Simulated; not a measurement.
# From PBEsol to G0W0: MoTe2/MoTe2/MoTe2 (multilayer of trigonal-prismatic sheets)

Aim: the quasiparticle gap of MoTe2/MoTe2/MoTe2 (multilayer of trigonal-prismatic sheets), starting from PBEsol.

Program: an electronic-structure code. Level of theory: PBEsol, then G0W0 on it, plane waves, PAW. Results are calculated unless marked as measured.

## (1) The structure

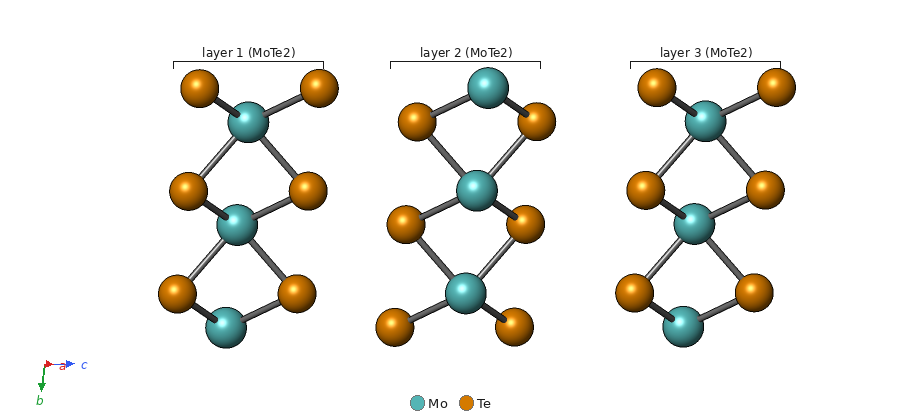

Start, viewed from the side, with the c axis across the page; molybdenum teal, tellurium orange. 1×3×1 cells are drawn.

The cell holds 9 atoms: 3 Mo and 6 Te. Cell: a = 3.550 Å, b = 3.550 Å, c = 62.100 Å, α = 90.0°, β = 90.0°, γ = 120.0°. Regions: layer 1 (MoTe2), 3 atoms (1 Mo and 2 Te); layer 2 (MoTe2), 3 atoms (1 Mo and 2 Te); layer 3 (MoTe2), 3 atoms (1 Mo and 2 Te). Vacuum lies along c.

The start is a generated structure, not a measured one. At the settings of the band run the largest force is still 0.12 eV/Å. Spin-orbit coupling is left out unless a step names it. The default PAW set here is soft_2. Its files were made with PBE. The Coulomb interaction is cut off across the vacuum.

## (2) Relaxation

A relaxation at this level of theory: leftover forces would pass straight into the levels.

This step: DFT, PBEsol-D3(BJ), plane waves, PAW.

Input file input.yaml:

```yaml
crystal:
  lattice:
    - [3.55, 0.0, 0.0]
    - [-1.775, 3.0743901834, 0.0]
    - [0.0, 0.0, 62.1]
  atoms:
    - { symbol: Mo, position: [0.3333333333, 0.6666666667, 0.3885668277] }
    - { symbol: Te, position: [0.6666666667, 0.3333333333, 0.4177133656] }
    - { symbol: Te, position: [0.6666666667, 0.3333333333, 0.3594202899] }
    - { symbol: Mo, position: [0.6666666667, 0.3333333333, 0.5] }
    - { symbol: Te, position: [0.3333333333, 0.6666666667, 0.5291465378] }
    - { symbol: Te, position: [0.3333333333, 0.6666666667, 0.4708534622] }
    - { symbol: Mo, position: [0.3333333333, 0.6666666667, 0.6114331723] }
    - { symbol: Te, position: [0.6666666667, 0.3333333333, 0.6405797101] }
    - { symbol: Te, position: [0.6666666667, 0.3333333333, 0.5822866344] }
  periodic: [true, true, false]
kpoints:
  mp_grid: { grid: [9, 9, 1] }
hamiltonian:
  xc: pbesol
  dispersion: d3bj
scf:
  occupations: { method: fermi_dirac, width: 0.02 }
relax:
  f_tol: 0.01
  max_steps: 100
  cell: {}
output:
  write_density: true
  write_potential: true
  elf: true
  volumetric_format: npy
```

Launch:

```sh
dft run input.yaml --threads 3 --pin off --max-ram 92160MiB --backend cuda --events-out ev --progress --plain --runs-dir out --devices 1 --max-vram 13GiB
```

Numbers of over 12 decimals in the logs are rounded to 6 here.

What it wrote:

```text
GPUs: using 1 of 1 available (devices: 1).
Engine: dft, x86_64-unknown-linux-gnu
Pseudopotentials: kind: paw
Pseudopotential: Mo, paw, valence charge 14, recommended cutoff 420 eV (normal), Mo.paw
Pseudopotential: Te, paw, valence charge 16, recommended cutoff 420 eV (normal), Te.paw
Functional definition: PBEsol
  exchange = pbesol_x
  correlation = pbesol_c
device memory: the entry about to start is reckoned to put 5.8 GiB on a device that reports 53.1 GiB free (of which the cap on the GPU budget leaves the run 13.0 GiB)
GPU FFT provider: cuFFT
GPU libraries: cuBLAS 13.8.2, cuFFT 12.4.0, cuSOLVER 12.3.4
Crystal: 9 atoms, lattice volume = 677.765 Å³
Basis set: ecut = 420 eV, 13053 PW (Γ), exchange–correlation on 48×48×864 points (8 copies of the dense FFT grid, shifted against one another)
Bands: 83, of which v1, the nominal top of the filled ones, is band 69 counted from 1 (68 counted from 0)
Symmetry: 12 space group operations
Space group: P-6m2 (ITA 187), of the structure as read, at distance tolerance 8.8e-5 Å
k-points: 12 of 81 (time reversal used)
Non-local potential: Mo, projectors of the file, l = 0: 3, l = 1: 2, l = 2: 2, l = 3: 1
Non-local potential: Te, projectors of the file, l = 0: 2, l = 1: 2, l = 2: 2, l = 3: 2
PAW form: soft (Blöchl's): semilocal exchange-correlation on the pseudo side does not see the compensation charge
PAW frozen core: Mo, regenerated for the run's functional, and the local potential with it (the file was generated under x = pbe(κ = 0.804, μ = 0.219515), c = pbe(β = 0.066725))
PAW frozen core: Te, regenerated for the run's functional, and the local potential with it (the file was generated under x = pbe(κ = 0.804, μ = 0.219515), c = pbe(β = 0.066725))
PAW one-centre angular grid: Mo, 590 points (default); XC on 64 Gauss nodes
PAW one-centre angular grid: Te, 590 points (default); XC on 64 Gauss nodes
Initial density: superposition of atomic densities (neutral atoms: chi_scale 0, normalization atom), corrected by the library's trained network
Initial wavefunctions: pseudopotential atomic-orbital guess
GPU buffer pool allocated for 248832 grid points (all kernels)
GPU transforms: local potential and band sums: pruned to the plane-wave sphere, on 24×24×432
Functional: x = pbesol(κ = 0.804, μ = 0.123457), c = pbesol(β = 0.046)
SCF iter   1: F=—  HF=-56107.955821 eV  |F-HF|=—  |Δ(HF+E_count)|=         —  Δρ=3.24e-3  dr2=1.30e-1  ethr=1.77e-3  ⟨swp⟩=14.7  Hψ=6168  notcnv=0  defer=2
preconditioner: auto → Resta (q_TF=auto, 2.093 Å⁻¹)  ε∞=3.2  [insulator: Δε(μ)=0.784 eV  Ē_g=7.087 eV  σ=0.020 eV  W_gap=1.00  n_scr=94 (ndim 8)  ℏωp=10.5 eV  f_vac=0.657  D(μ)=0.00/eV (n_scr^D=0)  ε∞_Penn≈3.2  vacuum switching on, ρ_ref=3.6e-3 e/Å³]
SCF iter   2: F=—  HF=-56107.967051 eV  |F-HF|=—  |Δ(HF+E_count)|=   1.12e-2  Δρ=2.33e-3  dr2=2.16e-1  ethr=9.39e-5  ⟨swp⟩=4.2  Hψ=2169  notcnv=0  defer=74
SCF iter   3: F=—  HF=-56107.953755 eV  |F-HF|=—  |Δ(HF+E_count)|=   1.33e-2  Δρ=1.23e-3  dr2=1.30e-2  ethr=9.39e-5  ⟨swp⟩=3.4  Hψ=1547  notcnv=0  defer=70
SCF iter   4: F=—  HF=-56107.957017 eV  |F-HF|=—  |Δ(HF+E_count)|=   3.26e-3  Δρ=7.43e-4  dr2=1.35e-2  ethr=9.44e-6  ⟨swp⟩=3.1  Hψ=1648  notcnv=0  defer=72
SCF iter   5: F=—  HF=-56107.955878 eV  |F-HF|=—  |Δ(HF+E_count)|=   1.14e-3  Δρ=1.56e-4  dr2=1.55e-4  ethr=9.44e-6  ⟨swp⟩=2.6  Hψ=1323  notcnv=0  defer=72
SCF iter   6: F=—  HF=-56107.955287 eV  |F-HF|=—  |Δ(HF+E_count)|=   5.91e-4  Δρ=7.49e-5  dr2=6.64e-5  ethr=1.12e-7  ⟨swp⟩=4.0  Hψ=2298  notcnv=0  defer=72
SCF iter   7: F=—  HF=-56107.956326 eV  |F-HF|=—  |Δ(HF+E_count)|=   1.04e-3  Δρ=3.54e-5  dr2=3.32e-5  ethr=4.81e-8  ⟨swp⟩=3.0  Hψ=1452  notcnv=0  defer=72
SCF iter   8: F=—  HF=-56107.956325 eV  |F-HF|=—  |Δ(HF+E_count)|=   1.10e-6  Δρ=2.36e-5  dr2=6.72e-6  ethr=2.41e-8  ⟨swp⟩=3.1  Hψ=1414  notcnv=0  defer=72
SCF iter   9: F=—  HF=-56107.956328 eV  |F-HF|=—  |Δ(HF+E_count)|=   2.80e-6  Δρ=6.37e-6  dr2=4.90e-7  ethr=4.87e-9  ⟨swp⟩=3.5  Hψ=1837  notcnv=0  defer=72
SCF iter  10: F=-56107.956328 eV  HF=-56107.956328 eV  |F-HF|=1.62e-8  |Δ(HF+E_count)|=   3.41e-7  Δρ=2.83e-6  dr2=8.10e-8  ethr=7.25e-11  ⟨swp⟩=13.1  Hψ=9472  notcnv=0
SCF 1 converged in 10 iterations: F = -56107.956328 eV  dr2 = 8.10e-8
  greatest PAW one-centre occupation: 0.999 electrons in one spin orbital (limit 2), on the Mo atom at site 3 (counted from 0), in its partial waves of l = 0
relax step   1: F+E_penalty+E_count = -56107.95632796 eV  Δ(F+E_penalty+E_count) = +0.000e0 eV  max|allowed force component| = 5.071e-1 eV/Å  Δτ_max = 0.0000 Å  P = -13.210 N/m  Ω = 677.765 Å³  fix = [c, alpha, beta]  reactions: c -0.000 N/m  (10 SCF iters, dr2 threshold 1.00e-7 eV, accepted)
[...]
relax step   2: F+E_penalty+E_count = -56108.11360988 eV  Δ(F+E_penalty+E_count) = -1.573e-1 eV  max|allowed force component| = 8.909e-1 eV/Å  Δτ_max = 0.1211 Å  P = +11.378 N/m  Ω = 613.319 Å³  energy of the carried Pulay correction = +4.139e-3 eV  fix = [c, alpha, beta]  reactions: c +0.000 N/m  (9 SCF iters, dr2 threshold 9.00e-7 eV, accepted)
[...]
relax step   3: F+E_penalty+E_count = -56108.29561355 eV  Δ(F+E_penalty+E_count) = -1.820e-1 eV  max|allowed force component| = 3.150e-1 eV/Å  Δτ_max = 0.1930 Å  P = -0.592 N/m  Ω = 632.164 Å³  energy of the carried Pulay correction = +2.886e-3 eV  fix = [c, alpha, beta]  reactions: c -0.000 N/m  (10 SCF iters, dr2 threshold 9.00e-7 eV, accepted)
[...]
relax step   4: F+E_penalty+E_count = -56108.31086521 eV  Δ(F+E_penalty+E_count) = -1.525e-2 eV  max|allowed force component| = 3.274e-2 eV/Å  Δτ_max = 0.0399 Å  P = +0.109 N/m  Ω = 635.767 Å³  energy of the carried Pulay correction = +2.651e-3 eV  fix = [c, alpha, beta]  reactions: c +0.000 N/m  (8 SCF iters, dr2 threshold 9.00e-7 eV, accepted)
[...]
relax step   5: F+E_penalty+E_count = -56108.31113263 eV  Δ(F+E_penalty+E_count) = -2.674e-4 eV  max|allowed force component| = 3.148e-3 eV/Å  Δτ_max = 0.0114 Å  P = +0.004 N/m  Ω = 635.479 Å³  energy of the carried Pulay correction = +2.670e-3 eV  fix = [c, alpha, beta]  reactions: c +0.000 N/m  (8 SCF iters, dr2 threshold 6.70e-8 eV, accepted)
[...]
relax step   6: F+E_penalty+E_count = -56108.30839271 eV  Δ(F+E_penalty+E_count) = +2.740e-3 eV  max|allowed force component| = 3.107e-3 eV/Å  Δτ_max = 0.0000 Å  P = +0.003 N/m  Ω = 635.479 Å³  fix = [c, alpha, beta]  reactions: c +0.000 N/m  stress off target by 3.24e-3 N/m on what of the cell is left free  SCF on the basis re-selected at this cell (its energy is not comparable with the rows above)  (10 SCF iters)
basis re-selected at this cell: Δ(F+E_penalty+E_count) = +2.740e-3 eV, ΔP = -0.001 N/m vs the last step (what re-selecting the basis moved, of the pressure what is left beyond the Pulay correction that the steps carried, after the strain that the cell walked since its last selection, with what the two solves' SCF thresholds leave and, on support functions, any second-order correction that the steps lacked; it is no m [...]
WARN: The output density's exchange-correlation potential varies sharply where the density is thin. Do not read a vacuum level from v_tot or v_xc, or from such a field of the output density. On a cell that repeats whose density bears no net charge and no dipole along the vacuum's axis use v_es (v_loc + v_h of the components); under efield.dipole_correction with no amplitude use v_es + v_field, which holds any externa [...]
SCF converged after 10 iterations
Free energy (F): -56108.308393 eV
Harris-Foulkes:  -56108.308393 eV  (|F-HF|=3.35e-10)
Internal energy: -56108.308393 eV  (E = F + TS)
E sigma→0 (E₀):  -56108.308393 eV
Fermi energy:    -4.267001 eV
--- Per-component energies (eV) ---
  E_band       = -4089.730731
  E_kinetic    = 2424.909889
  E_local      = -1522699.789643  (includes V_loc(G=0)·N_el)
  E_nonlocal   = -1408.321409
  E_hartree    = 760817.596275
  E_xc         = -1294.711107
  E_vxc        = -1320.124969  (∫ρ·V_xc dr)
  E_paw        = -36943.346223  (= ΣΔE_a)
  E_vpaw       = -2721.595939  (= ΣTr[D̂ρ^β])
  E_aug_tail   = -0.000962  (compensation charges beyond the density's cutoff)
  E_ewald      = 742996.932180
  E_disp       = -4.454180  (pairwise vdW)
  E_core_change = 2.876789  (= ΣΔE_core)
  E_smearing   = -0.000000  (= −TS)
  E_closure    = -0.000000  (closes the sum)
  Σ components = -56108.308393   (vs F -56108.308393, Δ=0.00e0)
--- Forces (eV/Å), atoms counted from 1 ---
  atom   1  Mo    -0.00000000     0.00000000    -0.00310738
  atom   2  Te    -0.00000000    -0.00000000    -0.00001739
  atom   3  Te     0.00000000    -0.00000000     0.00024811
  atom   4  Mo     0.00000000    -0.00000000    -0.00000000
  atom   5  Te     0.00000000     0.00000000     0.00001575
  atom   6  Te     0.00000000     0.00000000    -0.00001575
  atom   7  Mo    -0.00000000     0.00000000     0.00310738
  atom   8  Te     0.00000000    -0.00000000    -0.00024811
  atom   9  Te    -0.00000000    -0.00000000     0.00001739
  max |Σ_I F_I| component: 2.78e-17 eV/Å
--- 2D stress c σ (N/m, compression-positive) ---
        0.003241       0.000000      -0.000000
        0.000000       0.003241      -0.000000
       -0.000000      -0.000000       0.000000
  P = ½ c Tr σ = 0.0032 N/m
--- Band table (eV; the first three rows and the last of 12) ---
  k-point 0: bands = [... 65 lower, -5.6300, -5.6300, -4.5816, -4.5793, -1.6292, -1.6292, -1.5632, -1.5632, ... 10 higher]
  k-point 1: bands = [... 65 lower, -5.6035, -5.6013, -4.7776, -4.6219, -2.2117, -2.1970, -2.1207, -2.1184, ... 10 higher]
  k-point 2: bands = [... 65 lower, -5.8202, -5.7947, -5.5344, -5.4119, -3.2781, -3.1321, -2.9166, -2.6207, ... 10 higher]
  k-point 11: bands = [... 65 lower, -6.6090, -5.0974, -4.9498, -4.7826, -3.6881, -3.5549, -3.5524, -3.5398, ... 10 higher]
  the weakly bound empty levels are not read free of the cell's end (no_gap_told)
--- Relaxed structure (5 steps of the walk, 5 accepted, 1 SCFs on fresh bases) ---
  F+E_penalty+E_count = -56108.30839271 eV   max|allowed force component| = 3.107e-3 eV/Å   (the final SCF, on the basis selected at the relaxed cell)
  cell:  # Å, volume = 635.4793 Å³
    - [3.437475, -6.246378073112551e-18, 0]
    - [-1.718738, 2.976941, 0]
    - [0, 0, 62.1]
  atoms:
    - { symbol: Mo, position: [0.333333, 0.666667, 0.392668] }
    - { symbol: Te, position: [0.666667, 0.333333, 0.421952] }
    - { symbol: Te, position: [0.666667, 0.333333, 0.363444] }
    - { symbol: Mo, position: [0.666667, 0.333333, 0.500000] }
    - { symbol: Te, position: [0.333333, 0.666667, 0.529215] }
    - { symbol: Te, position: [0.333333, 0.666667, 0.470785] }
    - { symbol: Mo, position: [0.333333, 0.666667, 0.607332] }
    - { symbol: Te, position: [0.666667, 0.333333, 0.636556] }
    - { symbol: Te, position: [0.666667, 0.333333, 0.578048] }
```

Run time: 25 s. Hardware: 1 × NVIDIA H100 80GB HBM3 (shared by 6 runs) with 3 threads of AMD EPYC 7R13 (Zen 3), shared host; peak memory 1.1 GiB; 32 s of CPU time.

Relaxation path:

```csv
step,energy less that of the first step (eV),largest force component (eV/Å),volume (Å³)
1,0.0000,0.5071,677.76
2,-0.1573,0.8909,613.32
3,-0.3393,0.3150,632.16
4,-0.3545,0.0327,635.77
5,-0.3548,0.0031,635.48
6*,-0.3521,0.0031,635.48
```

Relaxation steps marked * repeat the geometry before them on a plane-wave basis chosen anew for their cell, so energy and pressure can jump there.

The run keeps the 12 symmetry operations that it works with, so distortions that break them were not tested.

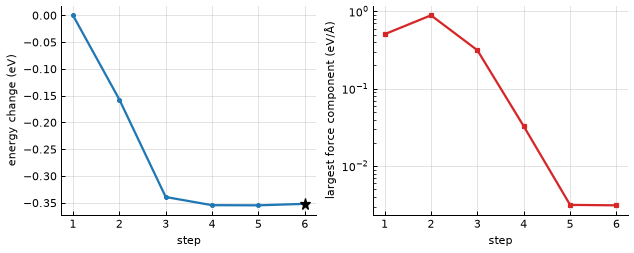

Energy and largest force along the relaxation. Stars mark steps on a basis chosen anew.

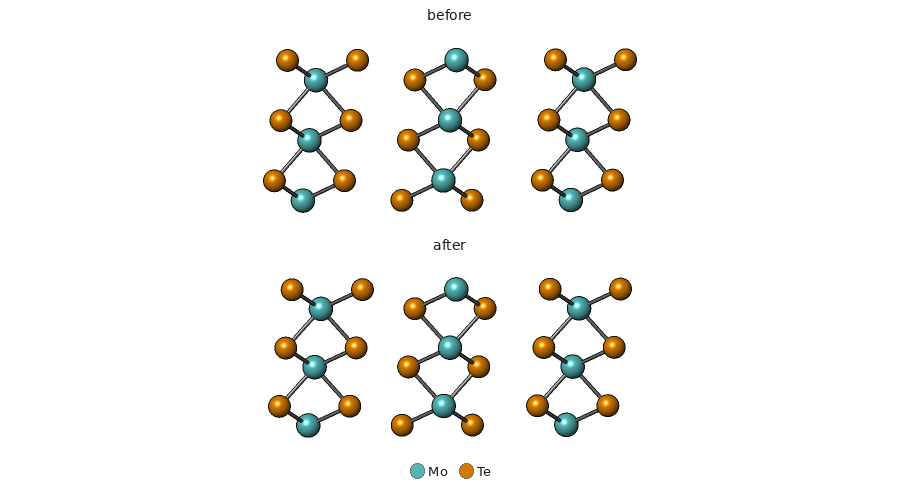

The structure before and after the relaxation, drawn at the same scale.

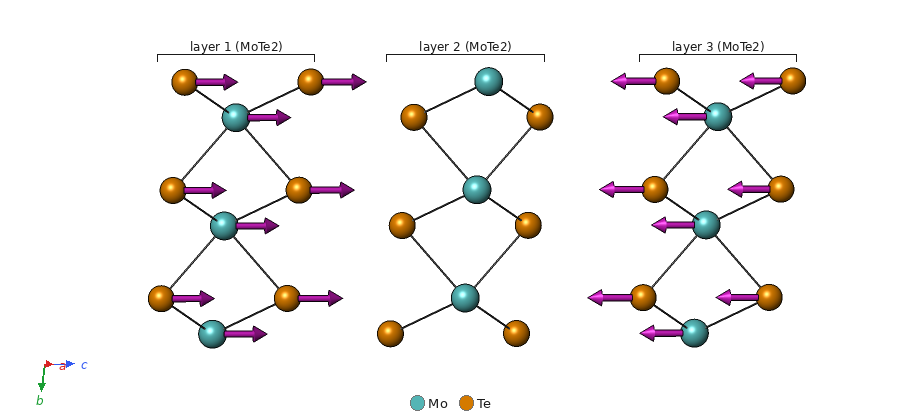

Displacements in the relaxation, exaggerated, measured against the changing cell; the longest in the cell stands for 0.26 Å. 1×3×1 cells are drawn.

```csv
cell as run,before,after,change
a (Å),3.550,3.437,-3.2 %
b (Å),3.550,3.437,-3.2 %
```

The atoms that moved most (Å, along periodic axes as changes of fractional coordinates times the final cell, across vacuum about the mean position):

| atom | dx | dy | dz | length |
| --- | --- | --- | --- | --- |
| Te2 | 0.000 | 0.000 | 0.263 | 0.263 |
| Te9 | 0.000 | 0.000 | -0.263 | 0.263 |
| Mo7 | 0.000 | 0.000 | -0.255 | 0.255 |
| Mo1 | 0.000 | 0.000 | 0.255 | 0.255 |
| Te3 | 0.000 | 0.000 | 0.250 | 0.250 |
| Te8 | 0.000 | 0.000 | -0.250 | 0.250 |

(Continued in part 2 of 3.)

[Paths, hosts, dates, memory and timing lines, banners, echoed tables and standing remarks are left out of the program output.]

[Logs are printed without paths, hosts, clocks, repeated set-up lines and the standing remarks that a program may print on its own settings, such as how far it seeks lower states.]

[Runs of the session that timed out or met a known fault of the program may be left out.]

[Cells called generated may have been cut or substituted from an entry of the Crystallography Open Database or the Materials Project.]

[Hosts, paths, dates, database ids (printed as entryN), source tags and the programs' standing remarks are cut or masked in the printed files.]
